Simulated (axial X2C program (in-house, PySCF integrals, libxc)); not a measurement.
Run report: SbN, relativistic diatomic calculation

System: SbN. The reference is closed-shell SbN; the roots are vertical excitation energies. The distance is the PBE0 minimum at charge 0.
Method: EOM-EE-CCSD, two-component X2C with atomic mean-field Coulomb and Gaunt terms, Sb dyall-acv3z, N dyall-av3z (cores contracted) (axial X2C program (in-house, PySCF integrals, libxc)).

**Input file**
```
{"zs": [51, 7], "q": 0, "bas": ["dyall-acv3z", "dyall-av3z"], "r0": 1.93, "eom": "ee", "thr": -1.0, "nmax": 88}
```

The line is the task of a batch: nuclear charges, charge, bases, a first guess of the distance and further settings. This report covers the levels named above. The log is that of the reference distance 1.808 Å.

Launched within a batch (the task file carries these settings):
```bash
python <driver script> task.json out
```

**Output**
```
two-component X2C + atomic mean field  HF
basis functions 197  fitting functions 1002  grid points 5076
iter        total energy     max residual
   1      -6529.658263449     3.87e-01
   2      -6529.684274725     7.08e-03
   3      -6529.685521493     1.41e-02
   4      -6529.686004512     5.98e-03
   5      -6529.686627511     7.65e-03
   6      -6529.687715463     2.06e-02
   7      -6529.688740619     1.85e-02
   8      -6529.689375188     5.38e-03
   9      -6529.689489665     1.42e-03
  10      -6529.689525092     1.97e-03
  11      -6529.689539915     6.54e-04
  12      -6529.689546582     2.92e-04
  13      -6529.689550270     5.26e-04
  14      -6529.689551740     2.41e-04
  15      -6529.689552007     2.46e-05
  16      -6529.689552028     1.34e-05
  17      -6529.689552029     4.85e-06
  18      -6529.689552029     6.31e-07
converged
one-electron -9173.87493010  Coulomb 2719.25805411  exact exchange -175.78390240  xc functional 0.00000000  nuclear repulsion 104.48908424  atomic mean-field constant -3.77785788
correlated 10  virtual 290  natural virtual 88  E(MP2) -0.332542134  MP2 remainder -0.037261036
iter   CCSD correlation   residual
   1     -0.274270959   2.78e-01
   2     -0.295458595   1.62e-01
   3     -0.306911624   7.40e-02
   4     -0.310146819   3.71e-02
   5     -0.311962203   1.80e-02
   6     -0.311960821   6.11e-03
   7     -0.312058548   2.95e-03
   8     -0.312131915   1.32e-03
   9     -0.312118116   5.73e-04
  10     -0.312136222   2.46e-04
  11     -0.312130468   1.11e-04
  12     -0.312131747   5.48e-05
  13     -0.312130526   3.05e-05
  14     -0.312129711   1.74e-05
  15     -0.312129388   9.24e-06
  16     -0.312129124   5.66e-06
  17     -0.312129033   3.53e-06
  18     -0.312129057   2.00e-06
  19     -0.312129051   9.56e-07
(T) -0.02237049171742771  T1 0.1205  D1 0.1920  max T2 0.097
EOM-EE-CCSD roots
2*Omega      energy/Eh   energy/eV  one-particle weight
    0       0.07987152      2.1734      0.950
    0       0.10232492      2.7844      0.936
    0       0.10322732      2.8090      0.935
    0       0.13264062      3.6093      0.908
    0       0.14110413      3.8396      0.924
    2       0.07281307      1.9813      0.962
    2       0.10585577      2.8805      0.943
    2       0.11286339      3.0712      0.945
    2       0.13251291      3.6059      0.923
    4       0.10901430      2.9664      0.946
    4       0.11591550      3.1542      0.920
    4       0.15096655      4.1080      0.917
    6       0.11717218      3.1884      0.918
```

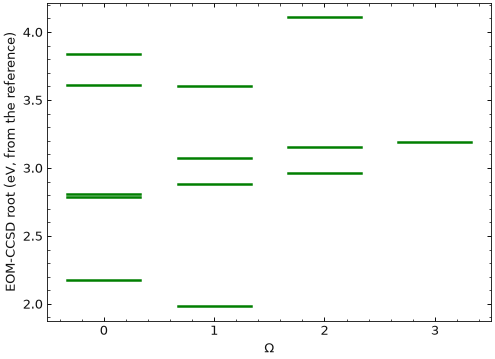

*EOM-CCSD roots by Ω at 1.81 Å.*

The lowest has Ω = 1 and lies at 1.981 eV, with one-particle weight 0.96.

**Key numbers**

```
                                                                                                         quantity                                                                 value
                                                                                                          outcome                                                             converged
                                                                                   HF energy of the reference SbN                                                   −6529.68955 hartree
                                                                                  MP2 energy of the reference SbN                                                   −6530.02209 hartree
CCSD energy of the reference SbN (with the MP2 share of the virtual spinors left out of the coupled-cluster step)                                                   −6530.03894 hartree
                                                                              CCSD(T) energy of the reference SbN                                                   −6530.06131 hartree
                                         T1 diagnostic (spinor form; for a closed shell √2 times the usual value)                                                                 0.121
                                                                                                         hardware  1 thread of Arm Neoverse V2, 24 GiB of memory available, shared host
                                                                                                        wall time                                                                  20 s
                                                                                                      peak memory                                                              0.67 GiB
```
